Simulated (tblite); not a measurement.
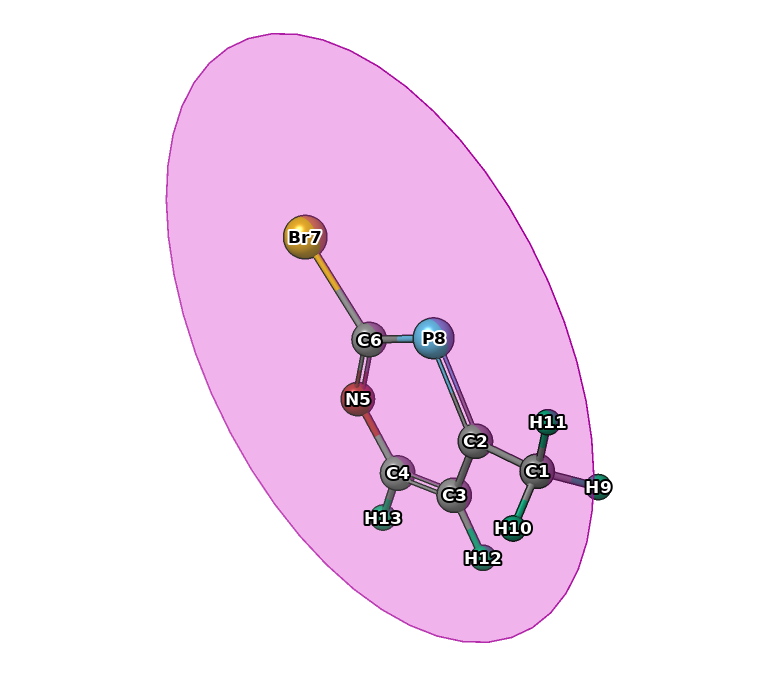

A disc through the centre of mass is drawn in. Distant atoms are faded towards the background colour. The geometry was computed by an optimisation with GFN2-xTB. A GFN2-xTB frequency run at this geometry shows a minimum.

> Is the plane of the disc a mirror plane of the structure?

Yes. The reflection leaves C1, C2, C3, C4, N5, C6, Br7, P8, H11, H12, H13 in place and moves H9 ↔ H10. The point group is Cs.

Timing: the GFN2-xTB harmonic vibrations run behind this (13 atoms in its input) needed 0.65 s on one thread of Intel Xeon Platinum 8375C, with a peak memory of 0.18 GiB. The host was shared with other jobs, which can slow a run.
